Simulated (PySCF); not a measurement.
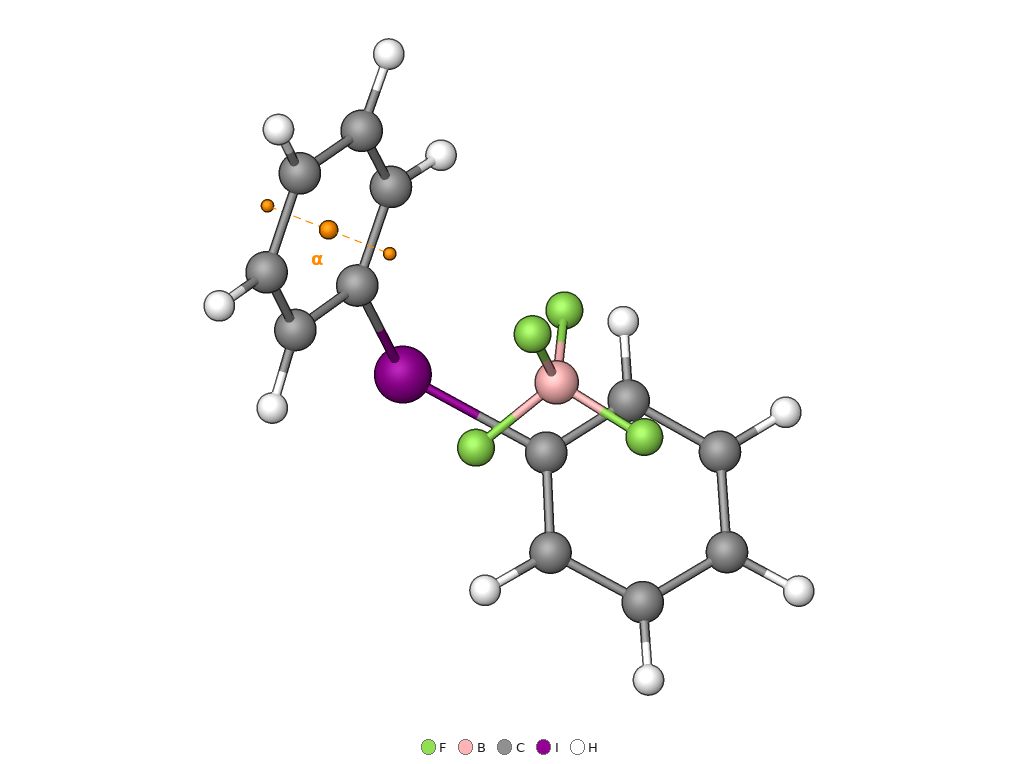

The small points mark where nucleus-independent chemical shifts (NICS) were computed: at the centre of each lettered ring and 1 Å above and below it. Computed geometry: GFN2-xTB optimisation. No frequency run is at hand to confirm it as a minimum. Method: GIAO KT3/pcSseg-1 (def2-SVP on I) NMR shielding, non-relativistic, gas phase, but for def2 core potentials on I (PySCF 2.14.0).

Give NICS(0), NICS(1) and the out-of-plane component NICS(1)zz for each ring (means of the two sides).

| ring | members | NICS(0) | NICS(1) | NICS(1)zz |
| --- | --- | --- | --- | --- |
| α | C6 | −10.1 | −10.6 | −27.3 |

Values in ppm.

> What do the values say about the ring currents?

Ring α: diatropic, as in an aromatic ring. NICS is one index among several.

The geometry is semi-empirical. Around B, I such bond lengths and angles can be off by a tenth of an ångström or more and by several degrees, and values that hang on the shape move with them.

Run time: the KT3/pcSseg-1 I:def2-SVP NMR shielding run behind this (28 atoms in its input) took 81 s of wall time on one thread of Arm Neoverse N1, with a peak memory of 0.61 GiB. The host was shared with other jobs.
